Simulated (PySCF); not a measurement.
## Electronic structure of C₂H₉PSSi₂ in real space

Input file:

```
{"job": {"kind": "nmr", "xc": "PBE0", "basis": "pcSseg-1"}, "charge": 0, "multiplicity": 1}
C     -2.875720    -0.165618    -0.800913
C     -1.935641    -0.981972    -0.353298
Si    -0.292498    -0.387785     0.344683
P     -0.116675     1.815540    -0.064062
S      1.227865    -1.556675    -0.659518
Si     2.960944    -0.294538    -0.755903
H     -3.808773    -0.517133    -1.213340
H     -2.746464     0.907512    -0.776728
H     -2.090902    -2.051312    -0.404023
H     -0.165287    -0.730680     1.768830
H      0.963418     2.008326     0.780215
H     -1.021250     2.152574     0.925401
H      2.605438     0.920293    -1.479539
H      3.923782    -1.127309    -1.451371
H      3.367349     0.016765     0.611999
```

Run with:

```sh
OMP_NUM_THREADS=1 python probes_run.py task.json out
```

Geometry: GFN2-xTB.

Level of theory: PBE0/pcSseg-1, SCF density, gas phase, non-relativistic (PySCF).

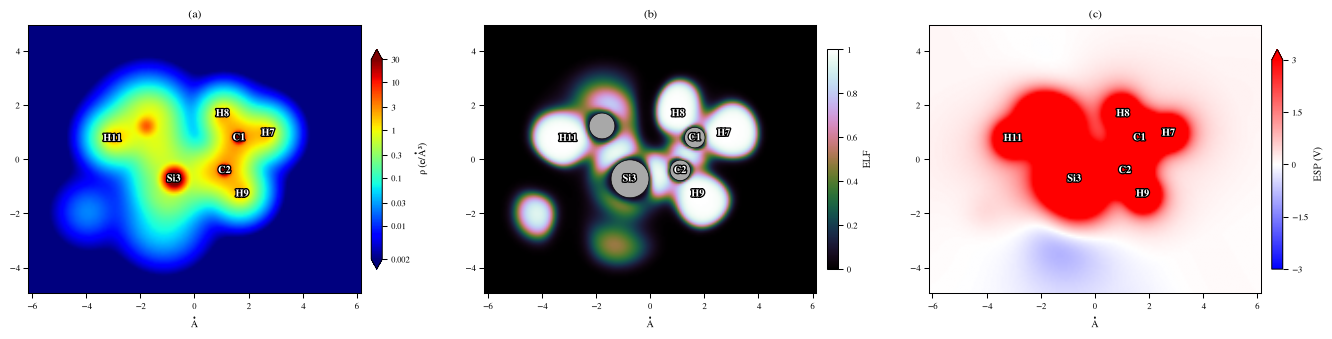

Figure 1. (a) electron density; (b) electron localisation function; (c) electrostatic potential on the plane of atoms Si3, C2 and H9. Grey discs cover the atomic cores in the ELF map.

What do the fields say about this system?

Answer. The plane passes through C, Si and H nuclei. C–C (1.32 Å): the density is about 2.3 e/Å³ at the midpoint; the ELF peaks at about 0.90 between the atoms; a short, multiple covalent bond. C–Si (1.88 Å): ρ at the midpoint is about 0.95 e/Å³; the ELF peaks at about 0.95 between the atoms, as expected for a shared electron pair. C–H (1.08 Å): ρ at the midpoint is about 2 e/Å³; the ELF climbs to about 1 towards the hydrogen, as it does in any bond to H: an ordinary covalent bond to hydrogen. In this plane, outside the dense part of the molecule, the potential is most negative (−0.9 V) near S5, which lies off the plane.

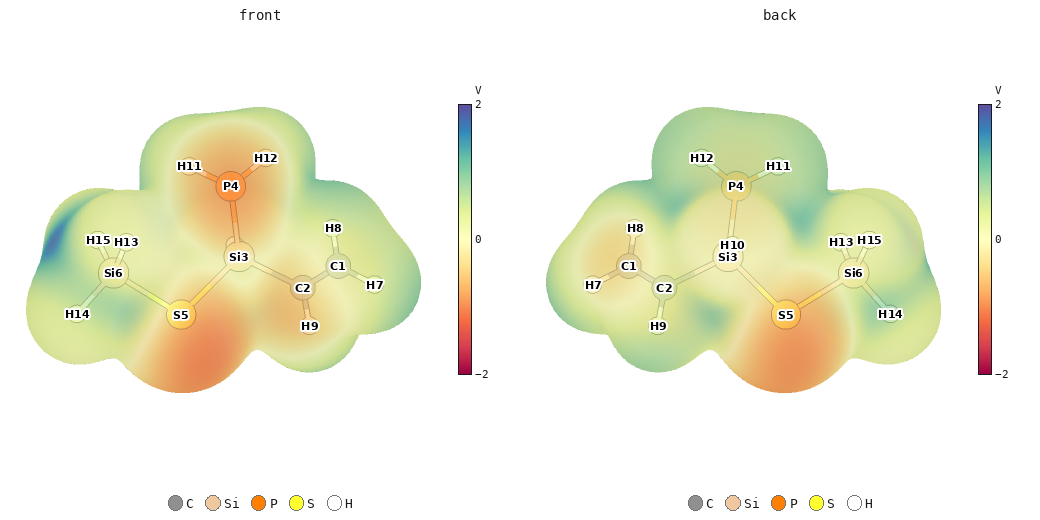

Figure 2. The molecular electrostatic potential painted on the density surface at 0.002 e/bohr³, seen from the front and from behind; red is negative and blue positive.

Where is the surface potential most negative and most positive?

Answer. The most negative region (about −1.1 V) lies over S5, the most positive (about +1.6 V) over Si6.

Cost: the PBE0/pcSseg-1 NMR shielding run behind this (15 atoms in its input) took 95 s on one thread of Intel Xeon at 2.5 GHz, with a peak memory of 0.81 GiB. The host was shared, so the time is rough.
